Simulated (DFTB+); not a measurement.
Geometry relaxation, with input and output: C2H6P (charge −1) (part 1 of 3)

C2H6P, charge −1, SMILES C[P-]C, computed with DFTB2, R-SCC (DFTB+ 25.1).

The geometry comes from this level: GFN2-xTB.

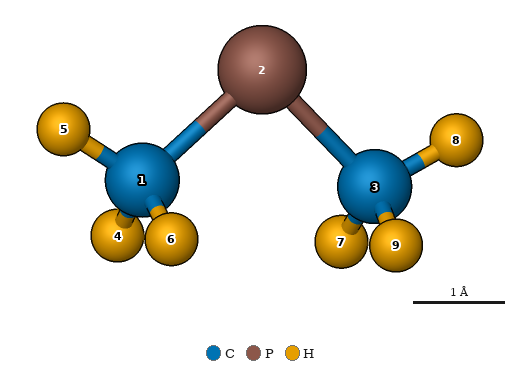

The input geometry (ball-and-stick view, seen at a tilt; atoms are numbered from 1 in the order of the input).

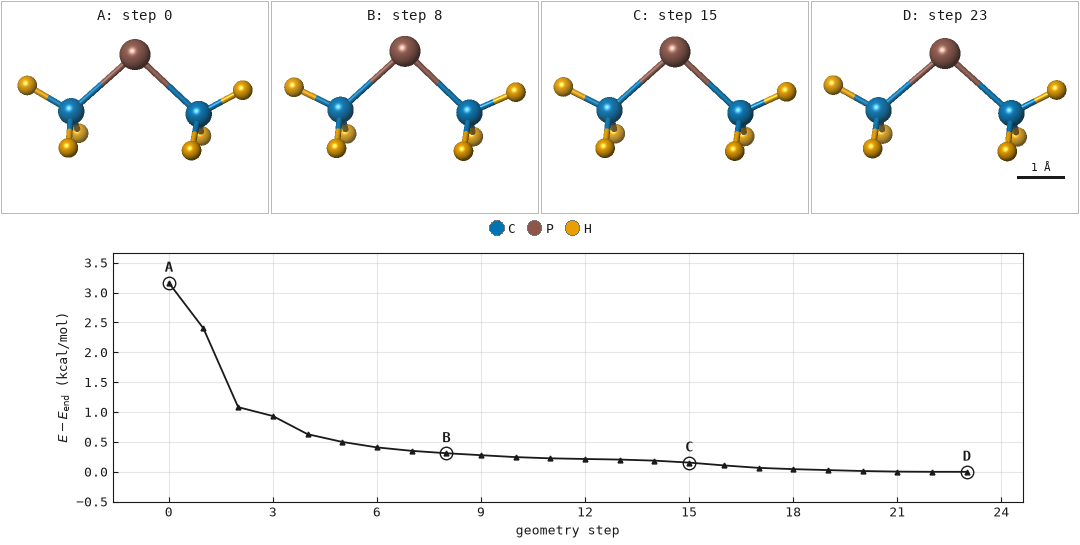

Frames of the relaxation (ball-and-stick view, seen at a tilt) above the curves, on which the letters mark them (steps are counted from 0).

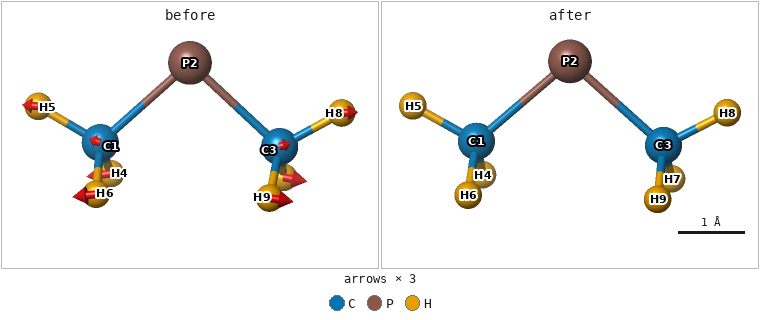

Before (left) and after (right) the relaxation, at one scale (ball-and-stick view, seen at a tilt). The red arrows give the displacements, magnified 3 times. The energy falls by 3.16 kcal/mol in 23 geometry steps. The largest moves after the best rigid fit, 0.12 Å, are those of H4, H6, H7 and H9. Largest moves by element: H 0.12 Å, C 0.06 Å, P 0.02 Å. Among the contacts that change: C1–P2 1.861 → 1.907 Å, C1–H4 1.094 → 1.110 Å. Among the angles that change: P2–C1–H4 111.1° → 114.3°, H4–C1–H5 108.9° → 105.9°, P2–C1–H5 107.8° → 110.2°. (Atoms are counted from 1 in the order of the input.)

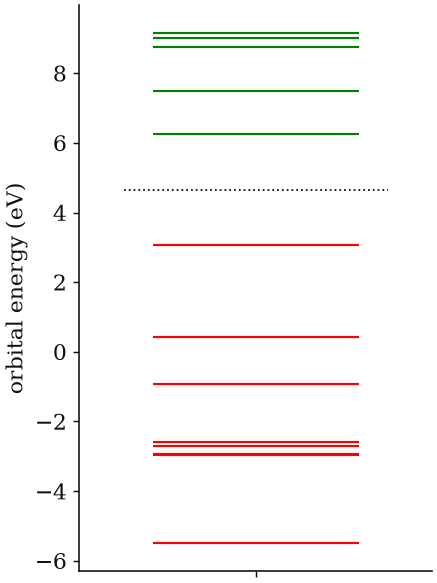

Orbital energies near the frontier; the dotted line parts filled from empty levels, and levels within 0.02 eV of each other stand side by side. Highest filled 3.07 eV, lowest empty 6.25 eV, 3.18 eV apart.

These pictures come from the run below.

Input (dftb_in.hsd)
```
Geometry = GenFormat {
  <<< "mol.gen"
}
Driver = GeometryOptimisation {
  Optimiser = Rational {}
  MaxSteps = 200
  Convergence = {
    GradElem = 0.0001
  }
  AppendGeometries = Yes
}
Hamiltonian = DFTB {
  SCC = Yes
  SlaterKosterFiles = Type2FileNames {
    Prefix = "slakos/"
    Separator = ""
    Suffix = ".spl"
    LowerCaseTypeName = Yes
  }
  MaxAngularMomentum = {
    C = "p"
    P = "d"
    H = "s"
  }
  Charge = -1
  SCCTolerance = 1e-08
}
Analysis = {
  PrintForces = Yes
}
Options = {
  WriteResultsTag = Yes
}
InputVersion = 25.1
```

File mol.gen
```
9 C
C P H
   1  1     -0.502770      1.029600     -0.750770
   2  2      0.880310     -0.205690     -0.909840
   3  1      0.533660     -1.036600      0.719240
   4  3     -1.472780      0.528570     -0.678310
   5  3     -0.494300      1.654720     -1.642110
   6  3     -0.365870      1.664840      0.129400
   7  3     -0.473850     -1.463530      0.738050
   8  3      1.259820     -1.838600      0.843840
   9  3      0.635770     -0.333320      1.550510
```

Launched with:
```bash
dftb+ > output.log
```

Output
```
|  DFTB+ development version (commit: a23bfb2)

Reading input file 'dftb_in.hsd'
Parser version: 14

--------------------------------------------------------------------------------
Reading SK-files:
./slakos/cc.spl
./slakos/cp.spl
./slakos/ch.spl
./slakos/pp.spl
./slakos/ph.spl
./slakos/hh.spl
Done.

Processed input in HSD format written to 'dftb_pin.hsd'

Starting initialization...
--------------------------------------------------------------------------------
WARNING!
-> Dipole printed for a charged system : origin dependent quantity
OpenMP threads:              1
Chosen random seed:          1586319000
Current stacksize:           unlimited
Mode:                        Geometry optimisation relaxation
Self consistent charges:     Yes
SCC-tolerance:                 0.100000E-07
Max. scc iterations:                    100
Shell resolved Hubbard:      No
Spin polarisation:           No
Nr. of up electrons:            10.000000
Nr. of down electrons:          10.000000
Periodic boundaries:         No
Electronic solver:           Relatively robust
Mixer:                       Broyden mixer
Mixing parameter:                  0.200000
Nr. of chrg. vec. in memory:            100
Max. SCC-cycles:                        100
Max. nr. of geometry steps:             200
Electronic temperature:              0.100000E-07 H      0.272114E-06 eV
Initial charges:             Set automatically (system chrg:  -0.100E+01)
Included shells:             C:  s, p
                             P:  s, p, d
                             H:  s
Extra options:
                             Mulliken analysis
                             Force calculation
Force type                   original

--------------------------------------------------------------------------------

***  Geometry step: 0

 iSCC Total electronic   Diff electronic      SCC error
    1   -0.75159124E+01    0.00000000E+00    0.72609949E+00
    2   -0.75290841E+01   -0.75159124E+01    0.44492703E+00
    3   -0.75368528E+01   -0.13171712E-01    0.27189333E-01
    4   -0.75368699E+01   -0.77686595E-02    0.22915294E-01
    5   -0.75368898E+01   -0.17108217E-04    0.79410126E-03
    6   -0.75368899E+01   -0.19938104E-04    0.38441203E-04
    7   -0.75368899E+01   -0.22357733E-07    0.18451309E-05
    8   -0.75368899E+01   -0.15003820E-09    0.35123951E-06
    9   -0.75368899E+01   -0.13322676E-12    0.15661379E-07
   10   -0.75368899E+01   -0.35527137E-14    0.32756162E-08

Total Energy:                       -7.4724833807 H         -203.3366 eV
Extrapolated to 0K:                 -7.4724833807 H         -203.3366 eV
Total Mermin free energy:           -7.4724833807 H         -203.3366 eV
Force related energy:               -7.4724833807 H         -203.3366 eV

total energy  -7.4724834E+00 H       energy change -7.4724834E+00 H
gradient norm  3.7148901E-02 H/a0    max. gradient  1.7147290E-02 H/a0
step length    0.0000000E+00 a0      max. step      0.0000000E+00 a0

--------------------------------------------------------------------------------

***  Geometry step: 1

 iSCC Total electronic   Diff electronic      SCC error
    1   -0.75313890E+01    0.00000000E+00    0.63138649E-02
    2   -0.75313906E+01    0.55009012E-02    0.38941185E-02
    3   -0.75313917E+01   -0.15915404E-05    0.88955879E-03
    4   -0.75313918E+01   -0.11847365E-05    0.22497948E-05
    5   -0.75313918E+01   -0.33523015E-07    0.10756104E-05
    6   -0.75313918E+01   -0.11013412E-12    0.92241449E-07
    7   -0.75313918E+01   -0.41744386E-13    0.36518877E-08

Total Energy:                       -7.4737014563 H         -203.3698 eV
Extrapolated to 0K:                 -7.4737014563 H         -203.3698 eV
Total Mermin free energy:           -7.4737014563 H         -203.3698 eV
Force related energy:               -7.4737014563 H         -203.3698 eV

total energy  -7.4737015E+00 H       energy change -1.2180755E-03 H
gradient norm  2.8864612E-02 H/a0    max. gradient  1.3842948E-02 H/a0
step length    3.7097775E-02 a0      max. step      1.7123691E-02 a0

--------------------------------------------------------------------------------

***  Geometry step: 2

 iSCC Total electronic   Diff electronic      SCC error
    1   -0.75139699E+01    0.00000000E+00    0.24750876E-01
    2   -0.75139915E+01    0.17421887E-01    0.15146657E-01
    3   -0.75140062E+01   -0.21581713E-04    0.31230326E-02
    4   -0.75140065E+01   -0.14774947E-04    0.27552249E-04
    5   -0.75140065E+01   -0.26835938E-06    0.40270748E-05
    6   -0.75140065E+01   -0.36095571E-10    0.18340026E-06
    7   -0.75140065E+01   -0.15516477E-11    0.11400383E-06
    8   -0.75140065E+01   -0.88817842E-15    0.40634307E-08

Total Energy:                       -7.4758007667 H         -203.4269 eV
Extrapolated to 0K:                 -7.4758007667 H         -203.4269 eV
Total Mermin free energy:           -7.4758007667 H         -203.4269 eV
Force related energy:               -7.4758007667 H         -203.4269 eV

total energy  -7.4758008E+00 H       energy change -2.0993105E-03 H
gradient norm  1.4149854E-02 H/a0    max. gradient  5.1282256E-03 H/a0
step length    1.3125463E-01 a0      max. step      6.2836846E-02 a0

--------------------------------------------------------------------------------

***  Geometry step: 3

 iSCC Total electronic   Diff electronic      SCC error
    1   -0.75128691E+01    0.00000000E+00    0.46308301E-02
    2   -0.75128696E+01    0.11374313E-02    0.28562767E-02
    3   -0.75128699E+01   -0.52831816E-06    0.76558877E-04
    4   -0.75128699E+01   -0.32089436E-06    0.23687002E-05
    5   -0.75128699E+01   -0.33686121E-09    0.38149563E-06
    6   -0.75128699E+01   -0.32773784E-12    0.15027352E-07
    7   -0.75128699E+01   -0.11546319E-13    0.18000677E-08

Total Energy:                       -7.4760379594 H         -203.4333 eV
Extrapolated to 0K:                 -7.4760379594 H         -203.4333 eV
Total Mermin free energy:           -7.4760379594 H         -203.4333 eV
Force related energy:               -7.4760379594 H         -203.4333 eV

total energy  -7.4760380E+00 H       energy change -2.3719269E-04 H
gradient norm  1.3192194E-02 H/a0    max. gradient  4.9514631E-03 H/a0
step length    2.8766207E-02 a0      max. step      1.2127183E-02 a0

--------------------------------------------------------------------------------

***  Geometry step: 4

 iSCC Total electronic   Diff electronic      SCC error
    1   -0.75140407E+01    0.00000000E+00    0.87599308E-02
    2   -0.75140426E+01   -0.11707627E-02    0.54304400E-02
    3   -0.75140437E+01   -0.18678928E-05    0.39471493E-03
    4   -0.75140438E+01   -0.11748764E-05    0.10101238E-04
    5   -0.75140438E+01   -0.16988393E-07    0.21403037E-05
    6   -0.75140438E+01   -0.12922996E-10    0.71229225E-07
    7   -0.75140438E+01   -0.25313085E-12    0.59331648E-08

Total Energy:                       -7.4765221553 H         -203.4465 eV
Extrapolated to 0K:                 -7.4765221553 H         -203.4465 eV
Total Mermin free energy:           -7.4765221553 H         -203.4465 eV
Force related energy:               -7.4765221553 H         -203.4465 eV

total energy  -7.4765222E+00 H       energy change -4.8419592E-04 H
gradient norm  1.0513670E-02 H/a0    max. gradient  4.6721848E-03 H/a0
step length    7.5026835E-02 a0      max. step      2.8642900E-02 a0

--------------------------------------------------------------------------------

***  Geometry step: 5

 iSCC Total electronic   Diff electronic      SCC error
    1   -0.75169693E+01    0.00000000E+00    0.37840798E-02
    2   -0.75169695E+01   -0.29255847E-02    0.26503020E-02
    3   -0.75169696E+01   -0.15101747E-06    0.15718119E-03
    4   -0.75169696E+01   -0.14243612E-06    0.18672609E-05
    5   -0.75169696E+01   -0.15210189E-08    0.11894109E-05
    6   -0.75169696E+01   -0.55155880E-12    0.41703259E-07
    7   -0.75169696E+01   -0.96811448E-13    0.22615427E-08

Total Energy:                       -7.4767287185 H         -203.4521 eV
Extrapolated to 0K:                 -7.4767287185 H         -203.4521 eV
Total Mermin free energy:           -7.4767287185 H         -203.4521 eV
Force related energy:               -7.4767287185 H         -203.4521 eV

total energy  -7.4767287E+00 H       energy change -2.0656323E-04 H
gradient norm  9.0757784E-03 H/a0    max. gradient  5.0478021E-03 H/a0
step length    4.3279129E-02 a0      max. step      1.7505913E-02 a0

--------------------------------------------------------------------------------

***  Geometry step: 6

 iSCC Total electronic   Diff electronic      SCC error
    1   -0.75198380E+01    0.00000000E+00    0.16294324E-02
    2   -0.75198382E+01   -0.28683931E-02    0.96296156E-03
    3   -0.75198382E+01   -0.12273751E-06    0.21548510E-03
    4   -0.75198382E+01   -0.81836764E-07    0.12782319E-05
    5   -0.75198382E+01   -0.13001760E-08    0.89909577E-06
    6   -0.75198382E+01   -0.52402527E-13    0.16170246E-07
    7   -0.75198382E+01   -0.46185278E-13    0.30873089E-08

Total Energy:                       -7.4768748949 H         -203.4561 eV
Extrapolated to 0K:                 -7.4768748949 H         -203.4561 eV
Total Mermin free energy:           -7.4768748949 H         -203.4561 eV
Force related energy:               -7.4768748949 H         -203.4561 eV

total energy  -7.4768749E+00 H       energy change -1.4617635E-04 H
gradient norm  7.7014079E-03 H/a0    max. gradient  3.4935373E-03 H/a0
step length    3.6745531E-02 a0      max. step      1.4654876E-02 a0

--------------------------------------------------------------------------------

***  Geometry step: 7

 iSCC Total electronic   Diff electronic      SCC error
    1   -0.75209122E+01    0.00000000E+00    0.26935306E-02
    2   -0.75209124E+01   -0.10739277E-02    0.17185119E-02
    3   -0.75209125E+01   -0.20381500E-06    0.17561905E-03
    4   -0.75209125E+01   -0.13134945E-06    0.99890644E-06
    5   -0.75209125E+01   -0.20843967E-08    0.52734588E-06
    6   -0.75209125E+01   -0.48849813E-13    0.22117784E-07
    7   -0.75209125E+01   -0.11546319E-13    0.65029271E-09
```

The DFTB+ run behind this (9 atoms in its input) took 0.75 s of wall time on one thread of Intel Xeon Platinum 8259CL (Skylake/Cascade Lake). The host was shared with other jobs, which can slow a run.
